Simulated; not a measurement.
# Photoemission of amorphous Si3N4, part 8 of 8

Aim: make a small model of amorphous Si3N4 and see how disorder spreads its core levels and valence spectrum.

DFT, PBEsol, plane-wave PAW, scalar-relativistic; PAW set soft_1.

So far. Step 7 (Valence states): The largest force component on a free atom is 0.014 eV/Å, so the atoms are at rest for these settings too.

**13. Z+1 stand-in on atom 21**

System of this step: Si18N23O. The cell holds 42 atoms: 18 Si, 23 N and 1 O. Its edges and angles: a = 7.840 Å, b = 7.840 Å, c = 7.840 Å, α = 90.0°, β = 90.0°, γ = 90.0°.

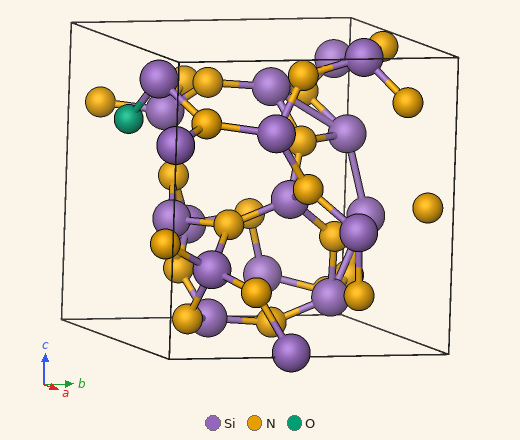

The cell of this step (silicon purple, nitrogen orange, oxygen teal). Bonds to atoms that aren't drawn are left out.

The same swap on atom 21.

File input.yaml:

```yaml
crystal:
  lattice:
    - [7.8404173681, 0.0, 0.0]
    - [0.0, 7.8404173681, 0.0]
    - [0.0, 0.0, 7.8404173681]
  atoms:
    - { symbol: Si, position: [0.6192917474, 1.0789447445, 0.8915400605] }
    - { symbol: Si, position: [0.1433628118, 0.8883507754, 0.8829648631] }
    - { symbol: Si, position: [0.411267921, 0.8400497662, 0.6665397526] }
    - { symbol: Si, position: [0.4419849208, 0.3519918383, 0.0586938357] }
    - { symbol: Si, position: [0.3987960075, 0.5672369323, 0.8282406768] }
    - { symbol: Si, position: [0.5108592977, 0.7614311581, 0.1312955011] }
    - { symbol: Si, position: [0.1026331491, 0.6744851174, 0.153920016] }
    - { symbol: Si, position: [0.9183505802, 1.0297928054, 0.708665885] }
    - { symbol: Si, position: [0.414821036, -0.0848291412, 0.3895129011] }
    - { symbol: Si, position: [0.1363387441, 1.384276933, 0.3328900651] }
    - { symbol: Si, position: [0.7452620189, 1.2418476706, 0.2637713396] }
    - { symbol: Si, position: [0.4103048106, 0.2226939862, 0.390764612] }
    - { symbol: Si, position: [0.9887552306, 0.4404734062, 1.0126810001] }
    - { symbol: Si, position: [0.218631761, 0.2604786358, -0.271865097] }
    - { symbol: Si, position: [0.6114213307, 0.5658766153, 0.4769039747] }
    - { symbol: Si, position: [0.8500903722, 0.4156139167, 0.7323972983] }
    - { symbol: Si, position: [0.8045945699, 0.7383373826, -0.0218869919] }
    - { symbol: Si, position: [0.9229520287, 0.6934354161, 0.4044038035] }
    - { symbol: "N", position: [0.7810723644, 1.1918800171, 0.7603099382] }
    - { symbol: "N", position: [-0.1840925361, 1.0443607509, 0.3629629444] }
    - { symbol: O, position: [0.476343095, 0.0309317474, 0.7386830131] }
    - { symbol: "N", position: [0.2627981909, 0.7355266926, 0.7926792525] }
    - { symbol: "N", position: [0.2336292927, 1.292703926, 0.5117862569] }
    - { symbol: "N", position: [0.1767911058, 0.8792273707, 0.10426509] }
    - { symbol: "N", position: [0.1319646029, 0.6093512184, 0.364148742] }
    - { symbol: "N", position: [0.340133816, 0.88975938, 0.1803858572] }
    - { symbol: "N", position: [0.5937495091, 0.3560104783, 0.3927751104] }
    - { symbol: "N", position: [0.6145269151, 1.2111850876, 1.0810792354] }
    - { symbol: "N", position: [0.9292796928, 0.851907576, -0.1593190904] }
    - { symbol: "N", position: [0.7999786147, 0.5247637321, -0.0801109137] }
    - { symbol: "N", position: [0.6353206708, 0.8704746985, -0.009520831] }
    - { symbol: "N", position: [0.5724459461, 0.7441209448, 0.3442053941] }
    - { symbol: "N", position: [-0.1150111162, 0.7169990525, 0.1870731439] }
    - { symbol: "N", position: [-0.120774292, 0.9551159631, 0.4773547797] }
    - { symbol: "N", position: [0.4590653365, 0.5720776636, 0.0431713911] }
    - { symbol: "N", position: [0.1331410413, 1.0618665306, 0.7494663147] }
    - { symbol: "N", position: [0.2971495178, 0.2968452058, 0.2085990697] }
    - { symbol: "N", position: [0.5194184965, 0.6349732415, 0.6600262685] }
    - { symbol: "N", position: [0.0564405667, 0.3885357012, -0.1951572762] }
    - { symbol: "N", position: [0.9460973598, 0.3250793971, 0.21175914] }
    - { symbol: "N", position: [0.3820978399, 0.3470665373, -0.1559029868] }
    - { symbol: "N", position: [0.8286407282, 0.5445322386, 0.5399833198] }
kpoints:
  mp_grid: { grid: [2, 2, 2] }
scf:
  occupations: { method: fermi_dirac, width: 0.03 }
  n_extra_bands: 31
hamiltonian:
  xc: pbesol
  pseudopotentials: { kind: paw, paw: { folder: soft_1 }, xc_functional: pbe }
output:
  forces: true
```

Launch:

```console
$ dft run input.yaml --threads 8 --pin off --max-ram 23552MiB --backend cpu --events-out ev --progress --plain --runs-dir out
```

Numbers of over 12 decimals in the logs are rounded to 6 here.

The log of the run:

```text
[...]
Crystal: 42 atoms, lattice volume = 481.967 Å³
Basis set: ecut = 420 eV, 9435 PW (Γ), exchange–correlation on 108×108×108 points (8 copies of the dense FFT grid, shifted against one another)
Bands: 128, of which v1, the nominal top of the filled ones, is band 97 counted from 1 (96 counted from 0)
Symmetry: 1 space group operations
[...]
k-points: 8
[...]
atom   5  Si     0.24195888    -0.09003164     0.21398440
  atom   6  Si    -0.21582683    -0.22247873     0.63998656
  atom   7  Si    -0.19422176    -0.07503821    -0.07245932
  atom   8  Si    -0.17720274    -0.97848740    -1.78723931
[...]
atom  39  N      0.04484257    -0.15258854    -0.14105498
  atom  40  N      0.21703500     0.57530237    -0.51355082
  atom  41  N      0.21914204    -0.63991358    -0.32343629
  atom  42  N     -0.15916250    -0.35360917     0.30013776
  max |Σ_I F_I| component: 3.01e-5 eV/Å
[key lines of the parts left out:]
SCF converged after 13 iterations
Free energy (F): -20478.856073 eV
Fermi energy:    8.916661 eV
```

The job ended after 9.8 s (8 threads of Arm Neoverse N1, shared host; peak memory 2.4 GiB; 74 s of CPU time).

This step gave:

```
free energy             : -20478.8561 eV
energy at zero smearing : -20478.8404 eV
smearing term TS        : 0.03138 eV
Fermi energy            : 8.917 eV
```

**14. Shifts from the Z+1 runs**

An atom with a screened core hole acts like the next element, so the difference of two such total energies is the shift between the two sites; positive is more bound. Shifts count from the last listed atom of each element.

| atom | region | replaced by | shell meant | free energy (eV) | shift (eV) |
| --- | --- | --- | --- | --- | --- |
| Si1 | - | P | 2p | -20412.098 | +1.57 |
| Si2 | - | P | 2p | -20412.530 | +1.14 |
| Si3 | - | P | 2p | -20413.670 | +0.00 |
| N19 | - | O | 1s | -20477.158 | +1.70 |
| N20 | - | O | 1s | -20476.907 | +1.95 |
| N21 | - | O | 1s | -20478.856 | +0.00 |

The stand-in's nearest image is 7.8 Å away. The method gives no absolute levels and the same shift for every shell of an atom.

**15. Summary of results**

```yaml
strongest_listed_peak_within_13_ev_of_the_zero_at_1486p7_ev: 8.9 eV binding, mostly Si 3s
strongest_listed_peak_within_13_ev_of_the_zero_at_21p2_ev: 2.1 eV binding, mostly N 2p
spread_of_the_si_level_over_the_listed_sites: 1.57 eV
spread_of_the_n_level_over_the_listed_sites: 1.95 eV
```

In words: Over the listed sites the core levels spread as follows: Si 1.57 eV and N 1.95 eV. Among the sites run, the most bound Si 2p level is that of Si1, bonded to 4 N; the least bound, 1.57 eV shallower, that of Si3, bonded to 3 N and 2 Si. That is the order that electronegative neighbours give as a rule, though screening of the hole enters too. Among the sites run, the most bound N 1s level is that of N20, bonded to 1 Si and 1 N; the least bound, 1.95 eV shallower, that of N21, bonded to 2 Si. That is the order that electronegative neighbours give as a rule, though screening of the hole enters too. With the next element in place the extra electron enters the lowest empty band of the cell, and its attraction to the stand-in enters the order. At 21.2 eV the valence spectrum has its highest listed peaks within 10.8 eV at 0.8 eV (N 2p), 2.1 eV (N 2p), 3.3 eV (N 2p) and 4.1 eV (N 2p). At 1486.7 eV the valence spectrum has its highest listed peaks within 13 eV at 2.2 eV (mixed, N 2p leading), 5.4 eV (mixed, N 2s leading), 7.7 eV (Si 3s), 8.9 eV (Si 3s) and 12.5 eV (N 2s), and the deeper N 2s line at 14.9 eV is higher still. The shell named is the one with most of the intensity, cross sections included, not always the one with most states there. In the main run, from 1486.7 eV towards hard X-rays the Si 3s share grows by 18 points, as its cross section falls more slowly with photon energy than those of the shells it gains on. The spectra rest on a 2×2×2 mesh, so closely spaced maxima can be ripples of the mesh. The dynamics last under a picosecond in a cell of a few dozen atoms, so the model holds more coordination defects than a real glass, and only a few sites got holes.

[Logs are printed without paths, hosts, clocks, repeated set-up lines and the standing remarks that a program may print on its own settings, such as how far it seeks lower states.]

[Hosts, paths, dates, database ids (printed as entryN), source tags and the programs' standing remarks are cut or masked in the printed files.]

[Maps of the electrostatic potential energy from the program leave out the sawtooth potential of an applied field or a dipole correction, so their vacuum need not be flat; work functions include it.]
